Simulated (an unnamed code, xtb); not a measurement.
Ligand exchange: GeH(NH2) + B(CH3)2(SH) → GeH(SH) + B(CH3)2(NH2)

Species: GeH(NH2), singlet; B(CH3)2(SH), singlet; GeH(SH), singlet; B(CH3)2(NH2), singlet. The partners trade NH2 for SH: Ge–NH2 and B–SH bonds give way to Ge–SH and B–NH2.

Shapes, held fixed at every level: PBE0-D4/def2-TZVP. Flexible molecules stand in one conformer, not always the lowest. Programs: unnamed code, xtb 6.7.1. The zero-point and thermal change to 298 K, harmonic and unscaled (PBE0-D4/def2-TZVP), is +2.7 kJ/mol.

```tsv
level	kind	ΔH(298 K) (kJ/mol)	less CCSD(T)/def2-TZVPP
GFN1-xTB	semi-empirical	-110.1	-45.8
HF/def2-TZVPP	Hartree–Fock	-74.4	-10.1
PBE-D4/def2-TZVPP	GGA	-69.2	-4.9
wB97X-V/def2-TZVPP	range-separated hybrid	-63.8	+0.5
MP2/def2-SVP	perturbation theory	-60.6	+3.7
MP2/def2-TZVPP	perturbation theory	-60.9	+3.4
CCSD(T)/def2-SVP	coupled cluster or CI	-64.4	-0.1
CCSD/def2-TZVPP	coupled cluster or CI	-65.9	-1.6
CCSD(T)/def2-TZVPP	coupled cluster or CI	-64.3	0.0
```

The highest level, CCSD(T)/def2-TZVPP, gives ΔH(298 K) = -64.3 kJ/mol; the levels span -110.1 to -60.6. The column of differences is taken from that level and isn't an error. No measured value is set beside it here. Relativity is left out for Ge unless named. Correlated rows may include outer-core shells of Ge, which these sets cover unevenly.

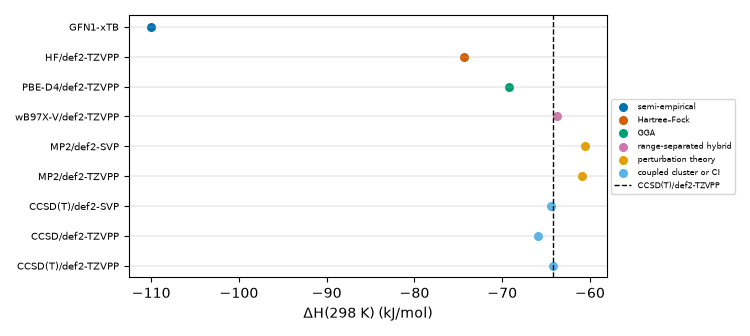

The values of the table, level by level.

The unnamed code was a development build.
